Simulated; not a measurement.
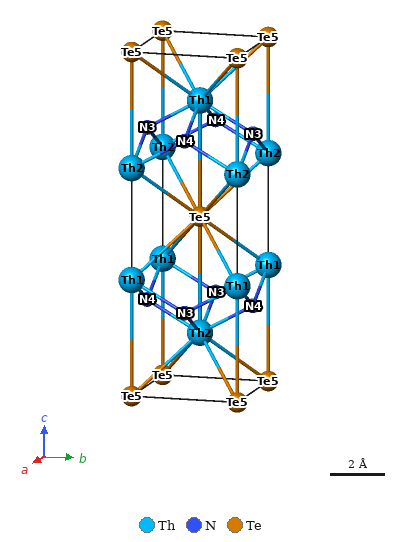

Fig. 1: The structure as given in the input (ball-and-stick view of the cell 2 times as large as that of the calculation, set on its symmetry axes, seen slightly off an axis; atoms are numbered from 1 in the order of the input).

# Th$_{2}$TeN$_{2}$: single-point calculation

System: Th$_{2}$TeN$_{2}$ (I4/mmm, 5 atoms in the cell).
Method: DFT, PBE, plane waves, PAW, no spin polarisation.

The structure was built on a prototype by a generator; it need not be a known phase. Figures and captions count atoms from 1; the log counts them from 0 in places.

The input:
```yaml
crystal:
  lattice:
    - [-2.044818718445, 2.044818718445, 6.520575417861]
    - [2.044818718445, -2.044818718445, 6.520575417861]
    - [2.044818718445, 2.044818718445, -6.520575417861]
  atoms:
    - { symbol: Th, position: [0.3375272026323, 0.3375272026323, -1.52158323507e-35] }
    - { symbol: Th, position: [0.6624727973677, 0.6624727973677, 1.252620198661e-35] }
    - { symbol: "N", position: [0.75, 0.25, 0.5] }
    - { symbol: "N", position: [0.25, 0.75, 0.5] }
    - { symbol: Te, position: [-3.16530797676e-19, -3.16530797676e-19, -2.473210552515e-35] }
basis:
  ecutwfc: 420
  ecutrho_ratio: 4
kpoints:
  mp_grid: { grid: [4, 4, 4] }
hamiltonian:
  xc: pbe
scf:
  occupations: { method: gaussian, width: 0.05 }
output:
  forces: true
  stress: true
```

Machine: 8 threads of Arm Neoverse V1, 24 GiB of memory available, shared host.

Command:
```bash
dft run input.yaml --threads 8 --pin off --max-ram 12288MiB --backend cpu --events-out ev --progress --plain --runs-dir out
```

The program's output:
```
basis.fft_grid_basis auto: the FFT boxes are laid along the combinations [[1, 0, 1], [0, 1, 1], [0, 0, 1]] of the cell's own vectors, 4.090, 4.090 and 7.133 Å long. The dense box has 30×30×48 points. Along the cell's own vectors, as sized, it would have 48×48×48, 2.56 times as many. Of the 16 symmetry operations that the crystal satisfies within crystal.symmetry.tolerance (time reversal apart; of a slab, those that keep its plane) the dense box along the cell's own vectors carries 16, and the one as laid loses 12 of those. basis.fft_grid_basis: typed keeps the cell's own vectors: state it where this run's energies or levels are differenced outside the engine with another run's, or held beside a run that keeps those vectors.
Engine: dft, aarch64-unknown-linux-gnu
Pseudopotentials: kind: paw
Pseudopotential: Th, paw, valence charge 12, recommended cutoff 420 eV (normal), Th.paw
Pseudopotential: N, paw, valence charge 5, recommended cutoff 420 eV (normal), N.paw
Pseudopotential: Te, paw, valence charge 16, recommended cutoff 420 eV (normal), Te.paw
Functional definition: PBE
  parameter kappa = 0.804
  parameter beta = 0.06672455060314922
  exchange = pbe_x(kappa = kappa, mu = beta*pi^2/3)
  correlation = pbe_c(beta = beta)
Crystal: 5 atoms, lattice volume = 109.058 Å³
Basis set: ecut = 420 eV, 2137 PW (Γ), FFT grids on a1+a3, a2+a3, a3, exchange–correlation on 60×60×96 points (8 copies of the dense FFT grid, shifted against one another)
Bands: 30, of which v1, the nominal top of the filled ones, is band 25 counted from 1 (24 counted from 0)
Symmetry: 16 space group operations
Space group: I4/mmm (ITA 139), of the structure as read, at distance tolerance 4.8e-5 Å
k-points: 13 of 64
Non-local potential: Th, projectors of the file, l = 0: 3, l = 1: 2, l = 2: 2, l = 3: 3
Non-local potential: N, projectors of the file, l = 0: 2, l = 1: 2, l = 2: 1
Non-local potential: Te, projectors of the file, l = 0: 2, l = 1: 2, l = 2: 2, l = 3: 2
PAW form: soft (Blöchl's): semilocal exchange-correlation on the pseudo side does not see the compensation charge
PAW one-centre angular grid: Th, 590 points (default); XC on 64 Gauss nodes
PAW one-centre angular grid: N, 110 points (default); XC on 64 Gauss nodes
PAW one-centre angular grid: Te, 590 points (default); XC on 64 Gauss nodes
Initial density: superposition of atomic densities (neutral atoms: chi_scale 0, normalization atom), corrected by the library's trained network
Initial wavefunctions: pseudopotential atomic-orbital guess
Functional: x = pbe(κ = 0.804, μ = 0.2195149727645171), c = pbe(β = 0.06672455060314922)
SCF iter   1: F=—  HF=-34224.281762 eV  |F-HF|=—  |Δ(HF+E_count)|=         —  Δρ=3.41e-3  dr2=6.48e-3  ethr=1.77e-3  ⟨swp⟩=6.7  Hψ=1809  notcnv=0
preconditioner: auto → Resta (q_TF=auto, 2.396 Å⁻¹)  ε∞=4.6  [insulator: Δε(μ)=1.578 eV  Ē_g=11.258 eV  σ=0.050 eV  W_gap=1.00  n_scr=32 (ndim 8)  ℏωp=21.3 eV  f_vac=0.000  D(μ)=0.00/eV (n_scr^D=0)  ε∞_Penn≈4.6]
SCF iter   2: F=—  HF=-34224.286106 eV  |F-HF|=—  |Δ(HF+E_count)|=   4.34e-3  Δρ=1.92e-3  dr2=1.90e-3  ethr=1.30e-5  ⟨swp⟩=2.1  Hψ=848  notcnv=0  defer=2
SCF iter   3: F=—  HF=-34224.288592 eV  |F-HF|=—  |Δ(HF+E_count)|=   2.49e-3  Δρ=8.26e-4  dr2=8.27e-4  ethr=3.80e-6  ⟨swp⟩=3.0  Hψ=695  notcnv=0  defer=2
SCF iter   4: F=—  HF=-34224.288474 eV  |F-HF|=—  |Δ(HF+E_count)|=   1.18e-4  Δρ=1.45e-4  dr2=3.02e-5  ethr=1.65e-6  ⟨swp⟩=2.0  Hψ=528  notcnv=0  defer=2
SCF iter   5: F=—  HF=-34224.288499 eV  |F-HF|=—  |Δ(HF+E_count)|=   2.43e-5  Δρ=5.75e-5  dr2=4.55e-6  ethr=6.03e-8  ⟨swp⟩=2.0  Hψ=672  notcnv=0  defer=2
SCF iter   6: F=—  HF=-34224.288498 eV  |F-HF|=—  |Δ(HF+E_count)|=   1.01e-6  Δρ=2.71e-5  dr2=8.50e-7  ethr=9.10e-9  ⟨swp⟩=2.0  Hψ=670  notcnv=0  defer=2
SCF iter   7: F=-34224.288498 eV  HF=-34224.288498 eV  |F-HF|=1.11e-8  |Δ(HF+E_count)|=   2.29e-7  Δρ=3.88e-6  dr2=1.28e-8  ethr=2.18e-10  ⟨swp⟩=3.6  Hψ=1745  notcnv=0
SCF 1 converged in 7 iterations: F = -34224.288498 eV  dr2 = 1.28e-8
  greatest PAW one-centre occupation: 0.998 electrons in one spin orbital (limit 2), on the Te atom at site 4 (counted from 0), in its partial waves of l = 2
SCF converged after 7 iterations
Free energy (F): -34224.288498 eV
Harris-Foulkes:  -34224.288498 eV  (|F-HF|=1.11e-8)
Internal energy: -34224.288498 eV  (E = F + TS)
E sigma→0 (E₀):  -34224.288498 eV
Fermi energy:    13.151456 eV
--- Per-component energies (eV) ---
  E_band       = -195.212075
  E_kinetic    = 899.443714
  E_local      = -2312.367403  (includes V_loc(G=0)·N_el)
  E_nonlocal   = 101.031290
  E_hartree    = 1122.809953
  E_xc         = -1025.024243
  E_vxc        = -615.698751  (∫ρ·V_xc dr)
  E_paw        = -29015.708119  (= ΣΔE_a)
  E_vpaw       = -513.242489  (= ΣTr[D̂ρ^β])
  E_aug_tail   = -0.000015  (compensation charges beyond the density's cutoff)
  E_ewald      = -3994.473676
  E_smearing   = -0.000000  (= −TS)
  E_closure    = 0.000000  (closes the sum)
  Σ components = -34224.288498   (vs F -34224.288498, Δ=0.00e0)
--- Forces (eV/Å), atoms counted from 1 ---
  atom   1  Th     0.00000000     0.00000000     0.00408255
  atom   2  Th    -0.00000000     0.00000000    -0.00408255
  atom   3  N     -0.00000000    -0.00000000    -0.00000000
  atom   4  N      0.00000000     0.00000000     0.00000000
  atom   5  Te     0.00000000     0.00000000     0.00000000
  max |Σ_I F_I| component: 1.07e-17 eV/Å
--- Stress (GPa, compression-positive) ---
        1.501026      -0.000000       0.000000
       -0.000000       1.501026      -0.000000
        0.000000       0.000000       1.347196
  P = ⅓ Tr σ = 1.4497 GPa (14.497 kbar)
```

Results in brief:

| quantity | value |
| --- | --- |
| outcome | converged |
| space group (tolerance 0.01 Å) | I4/mmm (139) |
| electrons treated | 50 |
| free energy | −34224.2885 eV |
| Fermi energy | 13.151 eV |
| pressure | 1.45 GPa |
| largest force (length of the vector) | 0.004 eV/Å |
| wall time | 0.94 s (CPU time 4.3 s) |
| peak memory | 0.5 GiB |

Remarks:

Settings chosen away from the usual ones: kpoints.mp_grid.grid = [4, 4, 4]. These settings are looser than, or depart from, a standard set-up, so the numbers are not reference values for this system. Spin–orbit coupling is left out, which matters for Th.
